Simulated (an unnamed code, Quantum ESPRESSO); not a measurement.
# honeycomb BeS, 1 layer: response to a perpendicular field, part 3 of 5

How does honeycomb BeS, 1 layer respond to a gate-like field without added charge?

Quantum ESPRESSO 7.5; plane-wave DFT, PBE, GBRV ultrasoft pseudopotentials; geometry and cross-check by the unnamed code with PAW datasets.

So far. Step 3 (SCF with pw.x: no field): The run needed 10 iterations to bring the estimated error under 1e-09 Ry. Step 4 (Electrostatic potential): The vacuum is flat to 0.1 meV/Å, so its level is well defined. Inside the slab the curve depends on the local part of the pseudopotentials; only the vacuum level has a meaning of its own.

**5. Bands along a path: no field**

The density is frozen and the levels are solved along a path.

The input, f0.bands.in:

```
&control
  prefix = 'f0.bands'
  outdir = './out'
  pseudo_dir = './pseudo'
  calculation = 'bands'
  tefield = .true.
  dipfield = .true.
/
&system
  ibrav = 0
  nat = 2
  ntyp = 2
  ecutwfc = 40
  ecutrho = 200
  occupations = 'smearing'
  smearing = 'fd'
  degauss = 0.004
  edir = 3
  emaxpos = 0.97
  eopreg = 0.04
  eamp = 0.0
  nbnd = 11
/
&electrons
  conv_thr = 1e-07
  mixing_beta = 0.4
  electron_maxstep = 120
  mixing_mode = 'local-TF'
/
ATOMIC_SPECIES
  S   32.0600  s_pbe_v1.4.uspp.F.UPF
  Be  9.0122  be_pbe_v1.4.uspp.F.UPF
CELL_PARAMETERS angstrom
  3.45435364144082 -0.00000000000000 -0.00000000000000
  -1.72717682072041 2.99155800714304 -0.00000000000000
  -0.00000000000000 -0.00000000000000 17.00000000000000
ATOMIC_POSITIONS crystal
  S   0.666666666667 0.333333333333 0.500000187071
  Be  0.333333333333 0.666666666667 0.499999812929
K_POINTS crystal_b
4
  0.0000000000 0.0000000000 0.0000000000 14
  0.5000000000 0.0000000000 0.0000000000 14
  0.3333333333 0.3333333333 0.0000000000 14
  0.0000000000 0.0000000000 0.0000000000 1
```

Launch:

```bash
$ cp -r out/f0.save out/f0.bands.save
$ cp out/f0.xml out/f0.bands.xml
$ OMP_NUM_THREADS=1 mpirun -n 2 pw.x -nk 2 -in f0.bands.in > f0.bands.out
```

The log of the run:

```text
[banner, memory and clock lines left out]
Program PWSCF v.7.5 starts

          URL

     Presently no symmetry can be used with electric field

     Atomic positions and unit cell read from directory:
     ./out/f0.bands.save/

     G-vector sticks info

     bravais-lattice index     =            0
     lattice parameter (alat)  =       6.5278  a.u.
     unit-cell volume          =    1185.5224 (a.u.)^3
     number of atoms/cell      =            2
     number of atomic types    =            2
     number of electrons       =        10.00
     number of Kohn-Sham states=           11
     kinetic-energy cutoff     =      40.0000  Ry
     charge density cutoff     =     200.0000  Ry
     Exchange-correlation=  SLA  PW   PBX  PBC
                           (   1   4   3   4   0   0   0)

     celldm(1)=   6.527782  celldm(2)=   0.000000  celldm(3)=   0.000000
     celldm(4)=   0.000000  celldm(5)=   0.000000  celldm(6)=   0.000000

     crystal axes: (cart. coord. in units of alat)
               a(1) = (   1.000000  -0.000000  -0.000000 )
               a(2) = (  -0.500000   0.866025  -0.000000 )
               a(3) = (  -0.000000  -0.000000   4.921326 )

     reciprocal axes: (cart. coord. in units 2 pi/alat)
               b(1) = (  1.000000  0.577350  0.000000 )
               b(2) = (  0.000000  1.154701  0.000000 )
               b(3) = (  0.000000  0.000000  0.203197 )

     PseudoPot. # 1 for S  read from file:
     ./pseudo/s_pbe_v1.4.uspp.F.UPF
     Pseudo is Ultrasoft + core correction, Zval =  6.0
     Generated by new atomic code, or converted to UPF format
     Using radial grid of  907 points,  6 beta functions with:
                l(1) =   0
                l(2) =   0
                l(3) =   1
                l(4) =   1
                l(5) =   2
                l(6) =   2
     Q(r) pseudized with  8 coefficients,  rinner =    1.300   1.300   1.300
                                                       1.300   1.300

     PseudoPot. # 2 for Be read from file:
     ./pseudo/be_pbe_v1.4.uspp.F.UPF
     Pseudo is Ultrasoft, Zval =  4.0
     Generated by new atomic code, or converted to UPF format
     Using radial grid of  769 points,  6 beta functions with:
                l(1) =   0
                l(2) =   0
                l(3) =   0
                l(4) =   1
                l(5) =   1
                l(6) =   2
     Q(r) pseudized with 10 coefficients,  rinner =    1.000   1.000   1.000
                                                       1.000   1.000

     atomic species   valence    mass     pseudopotential
     S                 6.00    32.06000     S ( 1.00)
     Be                4.00     9.01220     Be( 1.00)

     No symmetry found

   Cartesian axes

     site n.     atom                  positions (alat units)
         1        S      tau(   1) = (   0.5000000   0.2886751   2.4606639  )
         2        Be     tau(   2) = (  -0.0000000   0.5773503   2.4606620  )

     number of k points=    43  Fermi-Dirac smearing, width (Ry)=  0.0040
                       cart. coord. in units 2pi/alat
        k(    1) = (   0.0000000   0.0000000   0.0000000), wk =   0.0465116
        k(    2) = (   0.0357143   0.0206197   0.0000000), wk =   0.0465116
        k(    3) = (   0.0714286   0.0412393   0.0000000), wk =   0.0465116
        k(    4) = (   0.1071429   0.0618590   0.0000000), wk =   0.0465116
        k(    5) = (   0.1428571   0.0824786   0.0000000), wk =   0.0465116
        k(    6) = (   0.1785714   0.1030983   0.0000000), wk =   0.0465116
        k(    7) = (   0.2142857   0.1237179   0.0000000), wk =   0.0465116
        k(    8) = (   0.2500000   0.1443376   0.0000000), wk =   0.0465116
        k(    9) = (   0.2857143   0.1649572   0.0000000), wk =   0.0465116
        k(   10) = (   0.3214286   0.1855769   0.0000000), wk =   0.0465116
        k(   11) = (   0.3571429   0.2061965   0.0000000), wk =   0.0465116
        k(   12) = (   0.3928571   0.2268162   0.0000000), wk =   0.0465116
        k(   13) = (   0.4285714   0.2474358   0.0000000), wk =   0.0465116
        k(   14) = (   0.4642857   0.2680555   0.0000000), wk =   0.0465116
        k(   15) = (   0.5000000   0.2886751   0.0000000), wk =   0.0465116
        k(   16) = (   0.4880952   0.3092948   0.0000000), wk =   0.0465116
        k(   17) = (   0.4761905   0.3299144   0.0000000), wk =   0.0465116
        k(   18) = (   0.4642857   0.3505341   0.0000000), wk =   0.0465116
        k(   19) = (   0.4523810   0.3711537   0.0000000), wk =   0.0465116
        k(   20) = (   0.4404762   0.3917734   0.0000000), wk =   0.0465116
        k(   21) = (   0.4285714   0.4123930   0.0000000), wk =   0.0465116
        k(   22) = (   0.4166667   0.4330127   0.0000000), wk =   0.0465116
        k(   23) = (   0.4047619   0.4536324   0.0000000), wk =   0.0465116
        k(   24) = (   0.3928571   0.4742520   0.0000000), wk =   0.0465116
        k(   25) = (   0.3809524   0.4948717   0.0000000), wk =   0.0465116
        k(   26) = (   0.3690476   0.5154913   0.0000000), wk =   0.0465116
        k(   27) = (   0.3571429   0.5361110   0.0000000), wk =   0.0465116
        k(   28) = (   0.3452381   0.5567306   0.0000000), wk =   0.0465116
        k(   29) = (   0.3333333   0.5773503   0.0000000), wk =   0.0465116
        k(   30) = (   0.3095238   0.5361110   0.0000000), wk =   0.0465116
        k(   31) = (   0.2857143   0.4948717   0.0000000), wk =   0.0465116
        k(   32) = (   0.2619048   0.4536324   0.0000000), wk =   0.0465116
        k(   33) = (   0.2380952   0.4123930   0.0000000), wk =   0.0465116
        k(   34) = (   0.2142857   0.3711537   0.0000000), wk =   0.0465116
        k(   35) = (   0.1904762   0.3299144   0.0000000), wk =   0.0465116
        k(   36) = (   0.1666667   0.2886751   0.0000000), wk =   0.0465116
        k(   37) = (   0.1428571   0.2474358   0.0000000), wk =   0.0465116
        k(   38) = (   0.1190476   0.2061965   0.0000000), wk =   0.0465116
        k(   39) = (   0.0952381   0.1649572   0.0000000), wk =   0.0465116
        k(   40) = (   0.0714286   0.1237179   0.0000000), wk =   0.0465116
        k(   41) = (   0.0476190   0.0824786   0.0000000), wk =   0.0465116
        k(   42) = (   0.0238095   0.0412393   0.0000000), wk =   0.0465116
        k(   43) = (   0.0000000   0.0000000   0.0000000), wk =   0.0465116

     Dense  grid:    56635 G-vectors     FFT dimensions: (  30,  30, 150)

     Smooth grid:    40515 G-vectors     FFT dimensions: (  27,  27, 135)

     The potential is recalculated from file :
     ./out/f0.bands.save/charge-density

     negative rho (up, down):  8.627E-05 0.000E+00

     Adding external electric field

     Computed dipole along edir(3) :
        Dipole               -0.0000 Ry au,         -0.0000 Debye
        Dipole field         -0.0000 Ry au,

        Potential amp.        0.0000 Ry
        Total length         30.8403 bohr

     Starting wfcs are    9 randomized atomic wfcs +    2 random wfcs

     Band Structure Calculation
     Davidson diagonalization with overlap

     ethr =  1.00E-09,  avg # of iterations = 72.0

     End of band structure calculation

          k = 0.0000 0.0000 0.0000 (  5117 PWs)   bands (ev):

  -103.1243 -16.7259  -6.6199  -5.1219  -5.1219   0.4175   1.6371   1.8086
     2.0104   2.0104   2.5540

          k = 0.0357 0.0206 0.0000 (  5119 PWs)   bands (ev):

  -103.1244 -16.7157  -6.6048  -5.1915  -5.1465   0.4497   1.6549   1.8174
     2.0040   2.0709   2.6272

          k = 0.0714 0.0412 0.0000 (  5111 PWs)   bands (ev):

  -103.1243 -16.6853  -6.5594  -5.3894  -5.2170   0.5391   1.7073   1.8162
     2.0275   2.2494   2.8290

          k = 0.1071 0.0619 0.0000 (  5107 PWs)   bands (ev):

  -103.1243 -16.6354  -6.4845  -5.6892  -5.3257   0.6684   1.7811   1.7908
     2.1242   2.5374   3.1325

          k = 0.1429 0.0825 0.0000 (  5095 PWs)   bands (ev):

  -103.1243 -16.5673  -6.3812  -6.0588  -5.4618   0.8171   1.7418   1.8960
     2.2783   2.9237   3.3669

          k = 0.1786 0.1031 0.0000 (  5093 PWs)   bands (ev):

  -103.1243 -16.4829  -6.4692  -6.2513  -5.6139   0.9587   1.7343   1.9971
     2.4774   3.2406   3.3956

          k = 0.2143 0.1237 0.0000 (  5081 PWs)   bands (ev):

  -103.1243 -16.3846  -6.8959  -6.0972  -5.7718   1.0552   1.8025   2.0217
     2.7180   3.0890   3.9415

          k = 0.2500 0.1443 0.0000 (  5069 PWs)   bands (ev):

  -103.1242 -16.2760  -7.3195  -5.9269  -5.9224   1.0834   1.8577   1.9745
     2.9992   3.0884   4.5501

          k = 0.2857 0.1650 0.0000 (  5057 PWs)   bands (ev):

  -103.1242 -16.1612  -7.7241  -6.0721  -5.7322   1.0631   1.5272   2.2352
     3.2704   3.3212   5.0021

          k = 0.3214 0.1856 0.0000 (  5044 PWs)   bands (ev):

  -103.1242 -16.0457  -8.0956  -6.2023  -5.5334   1.0226   1.1378   2.5592
     3.5599   3.6839   5.3075

          k = 0.3571 0.2062 0.0000 (  5052 PWs)   bands (ev):

  -103.1242 -15.9360  -8.4216  -6.3135  -5.3360   0.7542   0.9787   2.9321
     3.9152   4.0872   5.6490

          k = 0.3929 0.2268 0.0000 (  5048 PWs)   bands (ev):

  -103.1242 -15.8392  -8.6905  -6.4026  -5.1532   0.4134   0.9396   3.3460
     4.3182   4.5307   6.0058

          k = 0.4286 0.2474 0.0000 (  5028 PWs)   bands (ev):

  -103.1241 -15.7629  -8.8917  -6.4677  -5.0019   0.1434   0.9094   3.7938
     4.7564   5.0115   5.8525

          k = 0.4643 0.2681 0.0000 (  5032 PWs)   bands (ev):

  -103.1241 -15.7139  -9.0164  -6.5072  -4.9006  -0.0311   0.8905   4.2613
     5.2057   5.3395   5.5766

          k = 0.5000 0.2887 0.0000 (  5058 PWs)   bands (ev):

  -103.1242 -15.6970  -9.0587  -6.5205  -4.8647  -0.0916   0.8841   4.6056
     5.0117   5.5030   6.0268

          k = 0.4881 0.3093 0.0000 (  5046 PWs)   bands (ev):

  -103.1242 -15.6953  -9.0549  -6.5397  -4.8618  -0.0892   0.9176   4.6111
     5.0163   5.4891   6.0290

          k = 0.4762 0.3299 0.0000 (  5038 PWs)   bands (ev):

  -103.1241 -15.6903  -9.0434  -6.5960  -4.8531  -0.0822   1.0166   4.6277
     5.0299   5.4405   6.0355

          k = 0.4643 0.3505 0.0000 (  5036 PWs)   bands (ev):

  -103.1241 -15.6823  -9.0243  -6.6858  -4.8389  -0.0708   1.1778   4.6550
     5.0521   5.3397   6.0471

          k = 0.4524 0.3712 0.0000 (  5026 PWs)   bands (ev):

  -103.1241 -15.6713  -8.9976  -6.8041  -4.8196  -0.0559   1.3957   4.6926
     5.0821   5.1748   6.0678

          k = 0.4405 0.3918 0.0000 (  5040 PWs)   bands (ev):

  -103.1241 -15.6579  -8.9634  -6.9446  -4.7956  -0.0384   1.6643   4.7397
     4.9570   5.1185   6.1043

          k = 0.4286 0.4124 0.0000 (  5042 PWs)   bands (ev):

  -103.1241 -15.6425  -8.9216  -7.1010  -4.7678  -0.0195   1.9769   4.7126
     4.7954   5.1596   6.1601

          k = 0.4167 0.4330 0.0000 (  5040 PWs)   bands (ev):

  -103.1241 -15.6257  -8.8725  -7.2672  -4.7371  -0.0006   2.3269   4.4653
     4.8579   5.2027   6.2351

          k = 0.4048 0.4536 0.0000 (  5038 PWs)   bands (ev):

  -103.1241 -15.6082  -8.8161  -7.4377  -4.7047   0.0166   2.7080   4.2312
     4.9245   5.2444   6.3277

          k = 0.3929 0.4743 0.0000 (  5054 PWs)   bands (ev):

  -103.1242 -15.5909  -8.7526  -7.6073  -4.6720   0.0306   3.1133   4.0210
     4.9911   5.2808   6.4366

          k = 0.3810 0.4949 0.0000 (  5050 PWs)   bands (ev):

  -103.1242 -15.5745  -8.6823  -7.7716  -4.6405   0.0402   3.5351   3.8423
     5.0509   5.3078   6.5602

          k = 0.3690 0.5155 0.0000 (  5062 PWs)   bands (ev):

  -103.1242 -15.5600  -8.6057  -7.9261  -4.6123   0.0447   3.7004   3.9626
     5.0937   5.3231   6.6906

          k = 0.3571 0.5361 0.0000 (  5058 PWs)   bands (ev):

  -103.1242 -15.5485  -8.5241  -8.0665  -4.5894   0.0449   3.5985   4.3756
     5.1093   5.3254   6.6091

          k = 0.3452 0.5567 0.0000 (  5048 PWs)   bands (ev):

  -103.1241 -15.5408  -8.4427  -8.1850  -4.5740   0.0425   3.5379   4.7213
     5.1065   5.3089   6.4456

          k = 0.3333 0.5774 0.0000 (  5082 PWs)   bands (ev):

  -103.1242 -15.5381  -8.3941  -8.2463  -4.5684   0.0408   3.5181   4.8557
     5.1306   5.2851   6.3626

          k = 0.3095 0.5361 0.0000 (  5052 PWs)   bands (ev):

  -103.1242 -15.5506  -8.4972  -8.0889  -4.5945   0.0569   3.5909   4.6548
     4.8479   5.2060   6.6093

          k = 0.2857 0.4949 0.0000 (  5066 PWs)   bands (ev):

  -103.1242 -15.5911  -8.5640  -7.8540  -4.6790   0.1287   3.7853   4.2968
     4.3417   4.9197   5.9727

          k = 0.2619 0.4536 0.0000 (  5059 PWs)   bands (ev):

  -103.1242 -15.6613  -8.5387  -7.5939  -4.8225   0.2810   3.7924   3.8878
     4.0461   4.6020   5.3840

          k = 0.2381 0.4124 0.0000 (  5059 PWs)   bands (ev):

  -103.1242 -15.7587  -8.4190  -7.3153  -5.0146   0.5203   3.2635   3.4681
     4.2116   4.2825   4.8264

          k = 0.2143 0.3712 0.0000 (  5071 PWs)   bands (ev):

  -103.1242 -15.8776  -8.2101  -7.0233  -5.2384   0.8372   2.7684   3.0742
     3.9506   3.9961   4.3438

          k = 0.1905 0.3299 0.0000 (  5073 PWs)   bands (ev):

  -103.1242 -16.0102  -7.9217  -6.7237  -5.4761   1.2101   2.3153   2.7232
     3.5923   3.6275   3.9518

          k = 0.1667 0.2887 0.0000 (  5079 PWs)   bands (ev):

  -103.1243 -16.1479  -7.5663  -6.4237  -5.7120   1.6001   1.9081   2.4250
     3.2263   3.2996   3.6317

          k = 0.1429 0.2474 0.0000 (  5079 PWs)   bands (ev):

  -103.1243 -16.2826  -7.1593  -6.1317  -5.9342   1.5483   1.9237   2.1859
     2.8863   3.1018   3.3490

          k = 0.1190 0.2062 0.0000 (  5081 PWs)   bands (ev):

  -103.1243 -16.4075  -6.7187  -6.1336  -5.8576   1.2362   2.0094   2.0401
     2.5906   3.0839   3.1363

          k = 0.0952 0.1650 0.0000 (  5081 PWs)   bands (ev):

  -103.1243 -16.5168  -6.3037  -6.2678  -5.6123   0.9707   1.8962   1.9636
     2.3470   2.8252   3.3069

          k = 0.0714 0.1237 0.0000 (  5103 PWs)   bands (ev):

  -103.1243 -16.6060  -6.4400  -5.8372  -5.4069   0.7507   1.8380   1.8417
     2.1605   2.5635   3.3792

          k = 0.0476 0.0825 0.0000 (  5119 PWs)   bands (ev):

  -103.1244 -16.6719  -6.5394  -5.4687  -5.2516   0.5774   1.7301   1.8288
     2.0409   2.3009   2.9265

          k = 0.0238 0.0412 0.0000 (  5111 PWs)   bands (ev):

  -103.1243 -16.7123  -6.5997  -5.2140  -5.1548   0.4602   1.6608   1.8199
     2.0037   2.0900   2.6511

          k = 0.0000 0.0000 0.0000 (  5117 PWs)   bands (ev):

  -103.1243 -16.7259  -6.6199  -5.1219  -5.1219   0.4175   1.6371   1.8086
     2.0104   2.0104   2.5540

     XML data file, pseudopotentials, collected wavefunctions

```

Read from the output:

- conduction bottom, on the run's zero: -0.09162 eV

Band numbers count within the set of bands kept for display. The electronic bands at the labelled points (eV, zero at the highest filled level of the SCF mesh; v1 is the highest filled band, c1 the lowest empty one):

| point | v3 | v2 | v1 | c1 | c2 | c3 | c4 |
| --- | --- | --- | --- | --- | --- | --- | --- |
| Γ | -2.05 | -0.55 | -0.55 | 4.99 | 6.21 | 6.38 | 6.58 |
| M | -4.49 | -1.95 | -0.30 | 4.48 | 5.45 | 9.17 | 9.58 |
| K | -3.83 | -3.68 | 0.00 | 4.61 | 8.09 | 9.42 | 9.70 |
| Γ | -2.05 | -0.55 | -0.55 | 4.99 | 6.21 | 6.38 | 6.58 |

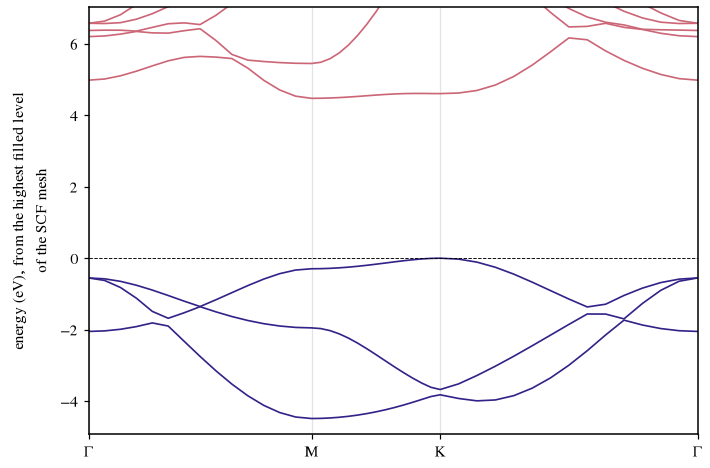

Electronic bands along the path; lines of filled and empty bands in two colours.

Along this path the valence top lies at K and the conduction bottom at M.

**6. Ground state: field 0.1 V/Å**

eamp is the field in Hartree atomic units (1 a.u. = 51.42 V/Å). With dipfield on, it is the field in the vacuum beside an isolated sheet. The run starts from the density of the one before.

The input, f1.in:

```
&control
  prefix = 'f1'
  outdir = './out'
  pseudo_dir = './pseudo'
  calculation = 'scf'
  tprnfor = .true.
  tefield = .true.
  dipfield = .true.
/
&system
  ibrav = 0
  nat = 2
  ntyp = 2
  ecutwfc = 40
  ecutrho = 200
  occupations = 'smearing'
  smearing = 'fd'
  degauss = 0.004
  edir = 3
  emaxpos = 0.97
  eopreg = 0.04
  eamp = 0.00194469
/
&electrons
  conv_thr = 1e-09
  mixing_beta = 0.4
  electron_maxstep = 120
  mixing_mode = 'plain'
  startingpot = 'file'
/
ATOMIC_SPECIES
  S   32.0600  s_pbe_v1.4.uspp.F.UPF
  Be  9.0122  be_pbe_v1.4.uspp.F.UPF
CELL_PARAMETERS angstrom
  3.45435364144082 -0.00000000000000 -0.00000000000000
  -1.72717682072041 2.99155800714304 -0.00000000000000
  -0.00000000000000 -0.00000000000000 17.00000000000000
ATOMIC_POSITIONS crystal
  S   0.666666666667 0.333333333333 0.500000187071
  Be  0.333333333333 0.666666666667 0.499999812929
K_POINTS automatic
  12 12 1 0 0 0
```

Launch:

```bash
$ cp -r out/f0.save out/f1.save
$ OMP_NUM_THREADS=1 mpirun -n 2 pw.x -nk 2 -in f1.in > f1.out
```

The log of the run:

```text
[banner, memory and clock lines left out]
Program PWSCF v.7.5 starts
[...]
number of electrons       =        10.00
     number of Kohn-Sham states=            9
     kinetic-energy cutoff     =      40.0000  Ry
     charge density cutoff     =     200.0000  Ry
[...]
number of k points=    74  Fermi-Dirac smearing, width (Ry)=  0.0040
[...]
Dense  grid:    56635 G-vectors     FFT dimensions: (  30,  30, 150)
[...]
The initial density is read from file :
[...]
negative rho (up, down):  8.627E-05 0.000E+00
[...]
Starting wfcs are    9 randomized atomic wfcs
[...]
negative rho (up, down):  8.621E-05 0.000E+00
[...]
estimated scf accuracy    <       0.00044367 Ry
[...]
negative rho (up, down):  8.623E-05 0.000E+00
[...]
estimated scf accuracy    <       0.00006907 Ry
[...]
negative rho (up, down):  8.624E-05 0.000E+00
[...]
estimated scf accuracy    <       0.00000176 Ry
[...]
negative rho (up, down):  8.624E-05 0.000E+00
[...]
estimated scf accuracy    <       0.00000412 Ry
[...]
negative rho (up, down):  8.623E-05 0.000E+00
[...]
estimated scf accuracy    <       0.00000029 Ry
[...]
negative rho (up, down):  8.623E-05 0.000E+00
[...]
estimated scf accuracy    <       0.00000007 Ry
[...]
negative rho (up, down):  8.623E-05 0.000E+00
[...]
estimated scf accuracy    <          7.5E-09 Ry
[...]
negative rho (up, down):  8.623E-05 0.000E+00
[...]
estimated scf accuracy    <          1.6E-09 Ry
[...]
negative rho (up, down):  8.623E-05 0.000E+00
[...]
Computed dipole along edir(3) :
        Dipole                0.0271 Ry au,          0.0688 Debye
        Dipole field          0.0003 Ry au,
        E field amplitude [Ha a.u.]:  1.9447E-03
        Potential amp.        0.1023 Ry
        Total length         30.8403 bohr
[...]
the Fermi energy is    -2.8538 ev
!    total energy              =     -52.47155796 Ry
     estimated scf accuracy    <          1.9E-10 Ry
     smearing contrib. (-TS)   =      -0.00000000 Ry
     internal energy E=F+TS    =     -52.47155796 Ry
[...]
one-electron contribution =    -162.68164021 Ry
     hartree contribution      =      77.46374678 Ry
     xc contribution           =     -13.51154241 Ry
     ewald contribution        =      46.25797538 Ry
     electric field correction =      -0.00009750 Ry
     convergence has been achieved in   9 iterations
     negative rho (up, down):  8.623E-05 0.000E+00
[...]
Total force =     0.001067     Total SCF correction =     0.000049
[...]
```

This step gave:

```
free energy                          : -713.9119 eV
Fermi energy                         : -2.854 eV
dipole along the normal              : 0.01432 e·Å
valence top, on the run's zero       : -4.554 eV
conduction bottom, on the run's zero : -0.07786 eV
gap by band count                    : 4.476 eV
```

The dipole goes from -0.0000 to 0.0143 e Å, 0.1432 e Å per V/Å.

**7. Potential by pp.x**

The input, f1.pot.in:

```
&inputpp
  prefix = 'f1'
  outdir = './out'
  filplot = 'f1.pot.dat'
  plot_num = 11
/
```

Launch:

```bash
$ OMP_NUM_THREADS=1 mpirun -n 2 pp.x -in f1.pot.in > f1.pot.out
```

This step gave:

| Quantity | Value |
| --- | --- |
| slope of the potential above | 0.1000 eV/Å |
| upper vacuum line continued to the top atoms, over the valence top | 6.299 eV |
| slope of the potential below | 0.09998 eV/Å |
| lower vacuum line continued to the bottom atoms, over the valence top | 6.550 eV |

The slope in the vacuum is 0.100 eV/Å for an applied 0.10 V/Å, as it should be.

(Continued in part 4 of 5.)

[Logs are printed without paths, hosts, clocks, repeated set-up lines and the standing remarks that a program may print on its own settings, such as how far it seeks lower states.]

[Hosts, paths, dates, database ids (printed as entryN), source tags and the programs' standing remarks are cut or masked in the printed files.]

[Maps of the electrostatic potential energy from the unnamed code leave out the sawtooth potential of an applied field or a dipole correction, so their vacuum need not be flat; planar profiles and work functions include it.]
